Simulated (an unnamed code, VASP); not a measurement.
# Mg (Mg slab): VASP beside the unnamed code, part 2 of 2

Wanted: the spread between two codes on one cell, functional and k mesh.  The structure shown is the end of the VASP relaxation below.

VASP 6.6.1 and the unnamed code.

So far: The structure; VASP: relaxation, PBE with D3(BJ).

### 3. The unnamed code: single point, PBE with D3(BJ)

Level of this step: the unnamed code beside VASP: Kohn-Sham DFT, plane waves, PBE with D3(BJ) (unnamed code).

The unnamed code runs on its default PAW (the set named soft_2) files.

The same cell, functional, mesh and smearing now go to the unnamed code, which takes its cutoff from its data sets.

Input file input.yaml:

```yaml
crystal:
  lattice:
    - [5.24347534, 3.0273219, 0.0]
    - [-5.24347534, 3.0273219, 0.0]
    - [0.0, 0.0, 31.53463376]
  atoms:
    - { symbol: Mg, position: [0.0, 0.0, 0.25368933] }
    - { symbol: Mg, position: [0.0, 0.5, 0.25368933] }
    - { symbol: Mg, position: [0.5, 0.0, 0.25368933] }
    - { symbol: Mg, position: [0.5, 0.5, 0.25368933] }
    - { symbol: Mg, position: [0.16666667, 0.33333333, 0.34029143] }
    - { symbol: Mg, position: [0.16666667, 0.83333333, 0.34029143] }
    - { symbol: Mg, position: [0.66666667, 0.33333333, 0.34029143] }
    - { symbol: Mg, position: [0.66666667, 0.83333333, 0.34029143] }
    - { symbol: Mg, position: [0.0, 0.0, 0.42276345] }
    - { symbol: Mg, position: [0.0, 0.5, 0.42276345] }
    - { symbol: Mg, position: [0.5, 0.0, 0.42276345] }
    - { symbol: Mg, position: [0.5, 0.5, 0.42276345] }
    - { symbol: Mg, position: [0.16666667, 0.33333333, 0.50689637] }
    - { symbol: Mg, position: [0.16666667, 0.83333333, 0.50689637] }
    - { symbol: Mg, position: [0.66666667, 0.33333333, 0.50689637] }
    - { symbol: Mg, position: [0.66666667, 0.83333333, 0.50689637] }
hamiltonian:
  xc: pbe
  pseudopotentials: { kind: paw }
  dispersion: d3bj
kpoints:
  mp_grid: { grid: [6, 6, 1] }
scf:
  occupations: { method: methfessel_paxton, width: 0.1 }
  n_extra_bands: 8
efield:
  axis: 3
  dipole_correction: true
  ramp_width: 0.04
output:
  forces: true
  eigenvalues: true
```

Command:

```console
$ dft run input.yaml --threads 8 --pin off --max-ram 18432MiB --backend cpu --events-out ev --progress --plain --runs-dir out
```

Numbers of over 12 decimals in the logs are rounded to 6 here.

The log of the run:

```text
scf.n_extra_bands = 8 over 80 filled bands (N_el = 160.0): the run solves 88 bands
Engine: dft, aarch64-unknown-linux-gnu
Pseudopotentials: kind: paw
Pseudopotential: Mg, paw, valence charge 10, recommended cutoff 420 eV (normal), Mg.paw
Functional definition: PBE
  parameter kappa = 0.804
  parameter beta = 0.066725
  exchange = pbe_x(kappa = kappa, mu = beta*pi^2/3)
  correlation = pbe_c(beta = beta)
Crystal: 16 atoms, lattice volume = 1001.142 Å³
Basis set: ecut = 420 eV, 19515 PW (Γ), exchange–correlation on 90×90×432 points (8 copies of the dense FFT grid, shifted against one another)
Bands: 88, of which v1, the nominal top of the filled ones, is band 80 counted from 1 (79 counted from 0)
Symmetry: 24 space group operations
Space group: P3m1 (ITA 156), of the structure as read, at distance tolerance 1.0e-4 Å
k-points: 7 of 36 (time reversal used)
Non-local potential: Mg, projectors of the file, l = 0: 3, l = 1: 2, l = 2: 1
PAW form: soft (Blöchl's): semilocal exchange-correlation on the pseudo side does not see the compensation charge
PAW one-centre angular grid: Mg, 110 points (default); XC on 64 Gauss nodes
Initial density: superposition of atomic densities (neutral atoms: chi_scale 0, normalization atom), corrected by the library's trained network
Initial wavefunctions: pseudopotential atomic-orbital guess
Functional: x = pbe(κ = 0.804, μ = 0.219515), c = pbe(β = 0.066725)
SCF iter   1: F=—  HF=-30782.123407 eV  |F-HF|=—  |Δ(HF+E_count)|=         —  Δρ=7.89e-4  dr2=7.12e-2  ethr=1.77e-3  p=-0.006 e·Å  D=-1.16e-3 V/Å  ΔV_dip=0.04 eV  dr2_dipole=5.19e-3  V_vac-E_F(+/−)=3.76/3.72 eV  ⟨swp⟩=13.7  Hψ=3202  notcnv=0
efield: sawtooth ramp at fractional position 0.8603 (placed from the atoms, in the widest stretch of the axis that holds none; the zero of the levels goes with the place), width 0.0400; the density the first Hamiltonian is built on has a dipole p = -0.006 e·Å; the dipole correction subtracts the counter field D = -1.16e-3 V/Å, which shifts the + side's vacuum level by +0.04 eV against the − side's; the planar-averaged density in the ramp window peaks in size at 2.4e-6 e/Å³
preconditioner: auto → LDOS  [insulator: Δε(μ)=0.106 eV  Ē_g=3.851 eV  σ=0.100 eV  W_gap=0.65  n_scr=122 (ndim 8)  ℏωp=6.6 eV  f_vac=0.608  D(μ)=6.66/eV (n_scr^D=10)  ε∞_Penn≈4.0  β→1.0]
SCF iter   2: F=—  HF=-30782.124054 eV  |F-HF|=—  |Δ(HF+E_count)|=   6.47e-4  S|Δr|=    0.00e0  Δρ=3.96e-4  dr2=6.80e-2  ethr=4.45e-5  p=-0.018 e·Å  D=-3.27e-3 V/Å  ΔV_dip=0.10 eV  dr2_dipole=2.35e-2  V_vac-E_F(+/−)=3.63/3.53 eV  ⟨swp⟩=2.3  Hψ=864  notcnv=0  defer=2
SCF iter   3: F=—  HF=-30782.121513 eV  |F-HF|=—  |Δ(HF+E_count)|=   2.54e-3  S|Δr|=    0.00e0  Δρ=2.19e-4  dr2=1.62e-2  ethr=4.25e-5  p=0.010 e·Å  D=1.74e-3 V/Å  ΔV_dip=-0.05 eV  dr2_dipole=5.99e-3  V_vac-E_F(+/−)=3.66/3.71 eV  ⟨swp⟩=2.0  Hψ=665  notcnv=0  defer=4
SCF iter   4: F=—  HF=-30782.120799 eV  |F-HF|=—  |Δ(HF+E_count)|=   7.14e-4  S|Δr|=    0.00e0  Δρ=7.28e-5  dr2=1.19e-3  ethr=1.01e-5  p=-0.006 e·Å  D=-1.12e-3 V/Å  ΔV_dip=0.04 eV  dr2_dipole=5.70e-5  V_vac-E_F(+/−)=3.69/3.65 eV  ⟨swp⟩=2.0  Hψ=643  notcnv=0  defer=4
SCF iter   5: F=—  HF=-30782.120722 eV  |F-HF|=—  |Δ(HF+E_count)|=   7.69e-5  S|Δr|=    0.00e0  Δρ=2.37e-5  dr2=2.58e-5  ethr=7.42e-7  p=-0.004 e·Å  D=-8.13e-4 V/Å  ΔV_dip=0.03 eV  dr2_dipole=6.98e-7  V_vac-E_F(+/−)=3.67/3.64 eV  ⟨swp⟩=2.0  Hψ=662  notcnv=0  defer=4
SCF iter   6: F=—  HF=-30782.120737 eV  |F-HF|=—  |Δ(HF+E_count)|=   1.50e-5  S|Δr|=    0.00e0  Δρ=8.29e-6  dr2=3.06e-6  ethr=1.61e-8  p=-0.004 e·Å  D=-6.97e-4 V/Å  ΔV_dip=0.02 eV  dr2_dipole=4.53e-8  V_vac-E_F(+/−)=3.67/3.64 eV  ⟨swp⟩=2.6  Hψ=758  notcnv=0  defer=2
SCF iter   7: F=—  HF=-30782.120737 eV  |F-HF|=—  |Δ(HF+E_count)|=   6.42e-8  S|Δr|=    0.00e0  Δρ=2.31e-6  dr2=2.40e-7  ethr=1.91e-9  p=-0.004 e·Å  D=-7.11e-4 V/Å  ΔV_dip=0.02 eV  dr2_dipole=3.98e-11  V_vac-E_F(+/−)=3.67/3.64 eV  ⟨swp⟩=2.0  Hψ=712  notcnv=0  defer=2
SCF iter   8: F=-30782.120737 eV  HF=-30782.120737 eV  |F-HF|=2.47e-9  |Δ(HF+E_count)|=   5.63e-8  S|Δr|=    0.00e0  Δρ=5.75e-7  dr2=2.01e-8  ethr=6.25e-11  p=-0.004 e·Å  D=-7.03e-4 V/Å  ΔV_dip=0.02 eV  dr2_dipole=4.84e-9  V_vac-E_F(+/−)=3.67/3.64 eV  ⟨swp⟩=13.0  Hψ=2252  notcnv=0
SCF 1 converged in 8 iterations: F = -30782.120737 eV  dr2 = 2.01e-8
  greatest PAW one-centre occupation: 1.000 electrons in one spin orbital (limit 2), on the Mg atom at site 11 (counted from 0), in its partial waves of l = 0
SCF converged after 8 iterations
Stability not checked: this state was not tested for a lower state beside it, because cold or Methfessel-Paxton smearing, or corrected tetrahedra, fill the levels in a way that the test cannot read (fill_not_monotonic; see scf.lower_state_search)
Free energy (F): -30782.120737 eV
Harris-Foulkes:  -30782.120737 eV  (|F-HF|=2.47e-9)
Internal energy: -30782.116556 eV  (E = F + TS)
E sigma→0 (E₀):  -30782.119691 eV
Entropy (-TS):   -0.004181 eV (-0.261 meV/atom)
Fermi energy:    -0.212368 eV
Dipole field:    D = -0.000745 V/Å  (p = -0.004119 e·Å, saw-weighted, corrected)
Work function:   Φ+ = 3.6673 eV   Φ− = 3.6438 eV
Levels:          The Fermi level and band energies are counted from a zero that moves with the ramp; work functions are not
--- Per-component energies (eV) ---
  E_band       = -6655.674748
  E_kinetic    = 1201.280736
  E_local      = -198339.322446  (includes V_loc(G=0)·N_el)
  E_nonlocal   = 1532.282522
  E_hartree    = 94991.972519
  E_xc         = -455.570647
  E_vxc        = -587.718061  (∫ρ·V_xc dr)
  E_paw        = -4677.581904  (= ΣΔE_a)
  E_vpaw       = -446.145356  (= ΣTr[D̂ρ^β])
  E_aug_tail   = -0.000046  (compensation charges beyond the density's cutoff)
  E_efield     = 0.000002  (sawtooth field / dipole correction)
  E_vefield    = 0.002322  (∫n·V_field dr)
  E_ewald      = 74968.720399
  E_disp       = -3.897691  (pairwise vdW)
  E_smearing   = -0.004181  (= −TS)
  E_closure    = -0.000000  (closes the sum)
  Σ components = -30782.120737   (vs F -30782.120737, Δ=0.00e0)
--- Forces (eV/Å), atoms counted from 1 ---
  atom   1  Mg    -0.00000000    -0.00000000     0.09689427
  atom   2  Mg    -0.00000000    -0.00000000     0.09689427
  atom   3  Mg    -0.00000000     0.00000000     0.09689427
  atom   4  Mg    -0.00000000     0.00000000     0.09689427
  atom   5  Mg     0.00000000     0.00000000    -0.11454946
  atom   6  Mg     0.00000000     0.00000000    -0.11454946
  atom   7  Mg     0.00000000     0.00000000    -0.11454946
  atom   8  Mg     0.00000000     0.00000000    -0.11454946
  atom   9  Mg    -0.00000000    -0.00000000     0.02203197
  atom  10  Mg    -0.00000000    -0.00000000     0.02203197
  atom  11  Mg    -0.00000000    -0.00000000     0.02203197
  atom  12  Mg    -0.00000000    -0.00000000     0.02203197
  atom  13  Mg     0.00000000     0.00000000    -0.00437399
  atom  14  Mg     0.00000000    -0.00000000    -0.00437399
  atom  15  Mg     0.00000000     0.00000000    -0.00437399
  atom  16  Mg     0.00000000     0.00000000    -0.00437399
  max |Σ_I F_I| component: 1.12e-5 eV/Å
--- Band table (eV; the first three rows and the last of 7) ---
  k-point 0: bands = [... 76 lower, -1.3809, -1.3809, -1.1882, -1.1882, -1.1882, -0.0258, -0.0258, -0.0258, ... 4 higher]
  k-point 1: bands = [... 76 lower, -1.0448, -1.0448, -0.9543, -0.9543, -0.4710, 0.0485, 0.0485, 0.4956, ... 4 higher]
  k-point 2: bands = [... 76 lower, -1.2535, -1.2410, -1.1692, -0.0669, -0.0669, 0.5220, 0.8814, 0.8814, ... 4 higher]
  k-point 6: bands = [... 76 lower, -0.4959, -0.2920, -0.2696, -0.0400, -0.0400, -0.0400, 0.2354, 0.3341, ... 4 higher]
```

It took 10 s on 8 threads of Arm Neoverse N1, shared host; peak memory 2.7 GiB; 79 s of CPU time.

In the SCF lines HF is the Harris–Foulkes energy and dr2 the Hartree energy of the density residual, in eV; the loop may stop once dr2 is under the threshold and the program's other checks hold. Hψ counts applications of the Hamiltonian.

### 4. Side by side

Known differences besides the PAW data sets themselves: the data sets hold 160 valence electrons in the unnamed code (default PAW (the set named soft_2) files) and 32 in VASP; the cutoff is 420 eV in the unnamed code and 330 eV in VASP (PREC = Normal, projectors in real space). Total energies have different zeros and are not compared.

Forces on 10 of the 16 atoms, picked by the larger force of the two programs (eV/Å; atoms numbered as in POSCAR):

| atom | unnamed code x, y, z | VASP x, y, z |
| --- | --- | --- |
| Mg1 | 0.000, 0.000, 0.097 | 0.000, 0.000, 0.102 |
| Mg2 | 0.000, 0.000, 0.097 | 0.000, 0.000, 0.102 |
| Mg3 | 0.000, 0.000, 0.097 | 0.000, 0.000, 0.102 |
| Mg4 | 0.000, 0.000, 0.097 | 0.000, 0.000, 0.102 |
| Mg5 | 0.000, 0.000, -0.115 | 0.000, 0.000, -0.114 |
| Mg6 | 0.000, 0.000, -0.115 | 0.000, 0.000, -0.114 |
| Mg7 | 0.000, 0.000, -0.115 | 0.000, 0.000, -0.114 |
| Mg8 | 0.000, 0.000, -0.115 | 0.000, 0.000, -0.114 |
| Mg11 | 0.000, 0.000, 0.022 | 0.000, 0.000, 0.021 |
| Mg12 | 0.000, 0.000, 0.022 | 0.000, 0.000, 0.021 |

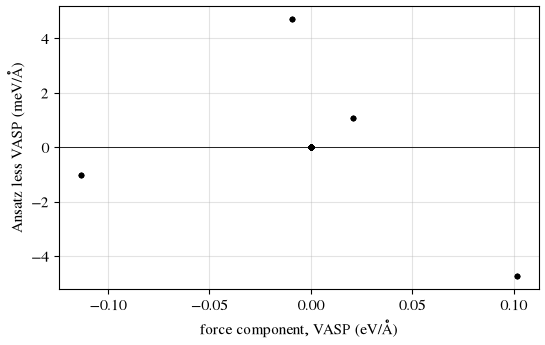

Difference of the force components against their size.

The forces differ by 2.0 meV/Å r.m.s., which is 4.4 % of the r.m.s. force of 0.04 eV/Å (both taken over all components, held atoms included).

### 5. Results

| Property | Result |
| --- | --- |
| r.m.s. force difference (single point, PBE with D3(BJ)) | 2.0 meV/Å |

In words: The r.m.s. force difference is 2.0 meV/Å (single point, PBE with D3(BJ)), within the 12 meV/Å picked in this series as the mark of a large difference. How closely two codes agree says nothing of how well the functional describes the real material.

[Lines on the potential files, build, host, timing and source positions are cut from VASP's logs without a mark.]

[Logs are printed without paths, hosts, clocks, repeated set-up lines and the standing remarks that a program may print on its own settings, such as how far it seeks lower states.]

[Hosts, paths, dates, database ids (printed as entryN), source tags and the programs' standing remarks are cut or masked in the printed files.]
